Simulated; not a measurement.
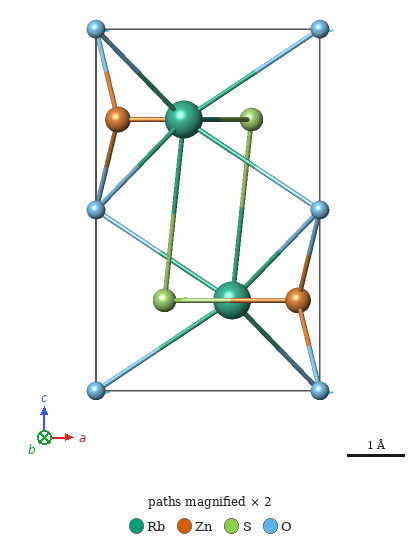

First-principles dynamics of an 8-atom cell of RbZnSO, 40 fs long. Lines trace each atom's path, in the colour of its element; spheres stand at the starting positions. The excursions are magnified 2 times. Seen along the b axis in the simulation cell.

The calculation used an electronic-structure code, DFT, PAW plane waves, LDA. Run with plane-wave cutoff 420 eV; k-point mesh 4 × 2 × 3; cold smearing 0.15 eV; constant energy (NVE); velocities drawn for 300 K; time step 1 fs.

The input:
```yaml
crystal:
  lattice:
    - [4.112205, -1.5e-07, 0.0]
    - [2.05610225, -6.67087708, 0.0]
    - [0.0, 0.0, -6.349583]
  atoms:
    - { symbol: Rb, position: [0.39205, 0.2159, 0.75] }
    - { symbol: Rb, position: [0.60795, 0.7841, 0.25] }
    - { symbol: Zn, position: [0.09778, 0.80444, 0.75] }
    - { symbol: Zn, position: [0.90222, 0.19556, 0.25] }
    - { symbol: S, position: [0.69394, 0.61212, 0.75] }
    - { symbol: S, position: [0.30606, 0.38788, 0.25] }
    - { symbol: O, position: [0.0, 0.0, 0.0] }
    - { symbol: O, position: [0.0, 0.0, 0.5] }
kpoints:
  mp_grid: { grid: [4, 2, 3] }
magnetization:
  spin_polarized: false
scf:
  occupations: { method: cold, width: 0.15 }
hamiltonian:
  pseudopotentials: { kind: paw }
  xc: lda
basis:
  ecutwfc: 420
md:
  timestep: 1.0
  n_steps: 40
  ensemble: nve
  temperature: 300.0
  initial_velocities: maxwell_boltzmann
  seed: 880053
```

Launched with:
```bash
dft run input.yaml --threads 2 --pin off --max-ram 2560MiB --backend cpu --events-out ev --progress --plain --runs-dir out
```

How do the atoms move?

Root-mean-square distances from the starting positions over the second half, with the common drift of all atoms taken out: S 0.24 Å, Zn 0.12 Å, O 0.12 Å, Rb 0.06 Å. The run lasts only 40 fs, too short to tell vibration from diffusion. Over the second half the temperature averages 565 K (spread ±70 K). It is well above the start because potential energy is released as heat. The potential energy is still drifting at the end, so the run hasn't reached equilibrium. The potential energy in the second half lies on average 30.0 meV per atom below the first frame.

Limits of the set-up: the k-point mesh is coarse for a cell with partly filled bands.

Timing: the run behind this (8 atoms in its input) needed 40 s (wall time) on 2 threads (processor not recorded). The program was a development build.
